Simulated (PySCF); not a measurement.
# Atomic calculation for Fe⁺

Fe⁺, configuration 1s2 2s2 2p6 3s2 3p6 3d6 4p1, multiplicity 6. Computed at this level: unrestricted M06, aug-cc-pVTZ, non-relativistic, point nucleus (PySCF).

**The input**
```python
from pyscf import gto, scf, dft, mp, cc
import basis_set_exchange as bse
mol = gto.M(atom="Fe 0 0 0", charge=1, spin=5, symmetry="D2h",
            basis=gto.basis.parse(bse.get_basis("aug-cc-pVTZ", elements=["Fe"], fmt="nwchem")))
mf = dft.UKS(mol, xc="M06")
mf.irrep_nelec = {'Ag': (5, 3), 'B1g': (1, 1), 'B2g': (1, 0), 'B3g': (1, 0), 'B1u': (3, 2), 'B2u': (2, 2), 'B3u': (2, 2)}
mf.kernel()
```

The script is an equivalent of what the driver set up; the driver started from orbitals of its own, so the log can be shorter than this script's would be, and it computed the properties (radii, ⟨L²⟩, response) afterwards. It held the occupations shell by shell, which the script's counts by irreducible representation don't always enforce.

Hardware: 1 CPU thread, shared host.

**Log (extracts)**
```
damping factor = 0
level_shift factor = 0
DIIS = <class 'pyscf.scf.diis.CDIIS'>
diis_start_cycle = 1
diis_space = 10
diis_damp = 0
SCF conv_tol = 1e-09
SCF conv_tol_grad = None
number electrons alpha = 15  beta = 10
XC functionals = M06
    Y. Zhao and D. G. Truhlar.,  Theor. Chem. Acc. 120, 215 (2008)
    Y. Zhao and D. G. Truhlar.,  Theor. Chem. Acc. 120, 215 (2008)
cycle= 1 E= -1263.15598391371  delta_E= -0.00873  |g|= 0.0469  |ddm|= 1.04
cycle= 2 E= -1263.15596169981  delta_E= 2.22e-05  |g|= 0.0512  |ddm|= 0.96
cycle= 3 E= -1263.15641536962  delta_E= -0.000454  |g|= 0.00448  |ddm|= 0.11
cycle= 4 E= -1263.1564198165  delta_E= -4.45e-06  |g|= 0.000598  |ddm|= 0.102
cycle= 5 E= -1263.15641991464  delta_E= -9.81e-08  |g|= 3.25e-05  |ddm|= 0.0178
cycle= 6 E= -1263.15641991554  delta_E= -8.95e-10  |g|= 5.32e-06  |ddm|= 0.00066
converged SCF energy = -1263.15641991554  <S^2> = 8.755992  2S+1 = 6.001997
```

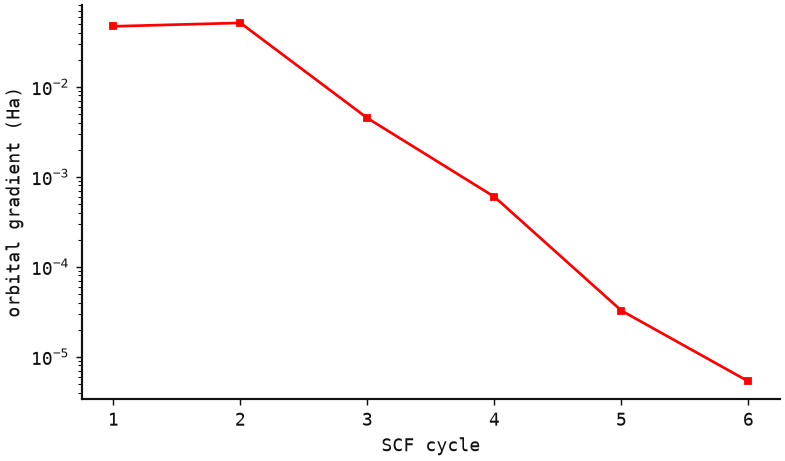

**Figure 1.** Convergence: orbital gradient against the SCF cycle. The residual falls almost steadily, with no more than small rises or pauses. It goes from 0.047 to 5.3×10⁻⁶ in 6 steps.

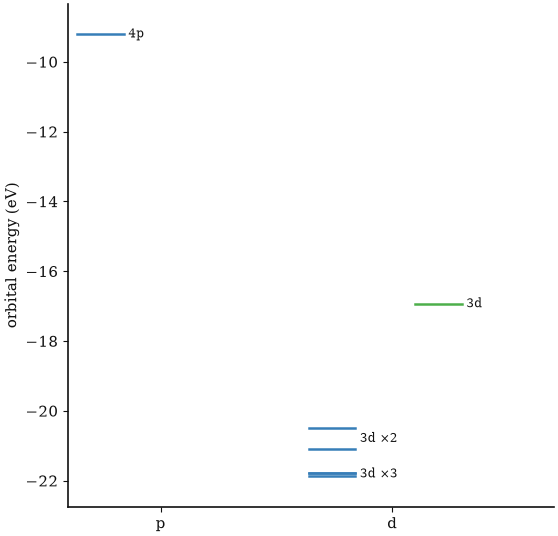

**Figure 2.** Orbital energies of the mean field, from the top down to −21.9 eV, by angular momentum, α spin at the left of each column and β at the right; ×n counts the orbitals under one label. Empty levels that the record names by l alone aren't drawn. The highest filled orbital is 4p α at −9.22 eV, the lowest empty one s α at −11.9 eV.

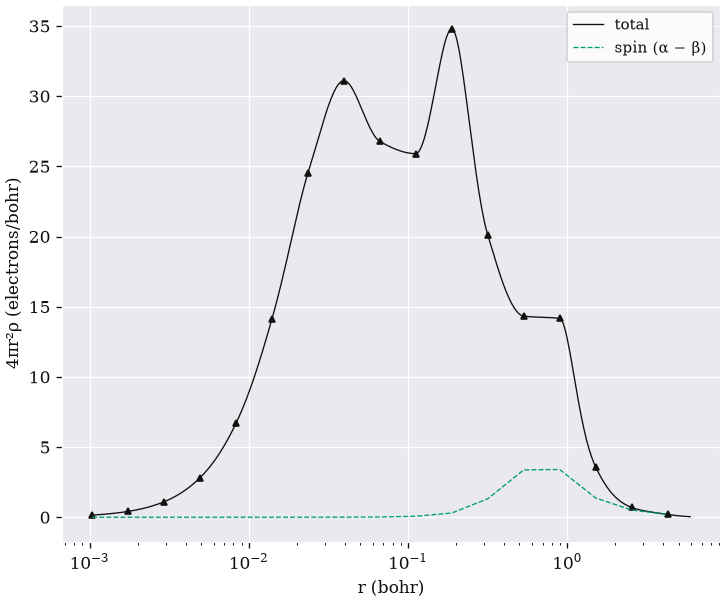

**Figure 3.** Spherically averaged radial density 4πr²ρ of the mean field and its spin part; markers are the stored points, which are sparse, and the line is a monotone interpolation between them. The largest stored value is 34.8 electrons/bohr at r = 0.19 bohr. Root-mean-square radii of the shells: 2p 0.262, 2s 0.292, 3s 0.880, 3p 0.937, 3d 1.23, 4p 3.55 bohr.

**Key numbers**

- outcome: converged
- total energy: −1263.1564 hartree
- kinetic energy: 1261.7685 hartree
- ⟨S²⟩: 8.756
- ⟨L²⟩: 8.01
- SCF iterations: 6
- CPU time: 59 s (integrals apart)

**Remarks**

The driver held the occupations shell by shell, and empty s levels lie below the filled 4p. This is not the ground configuration of the species. ⟨L²⟩ departs from that of the intended term, so the determinant mixes terms. Limits: unstable response matrix: no polarizability.
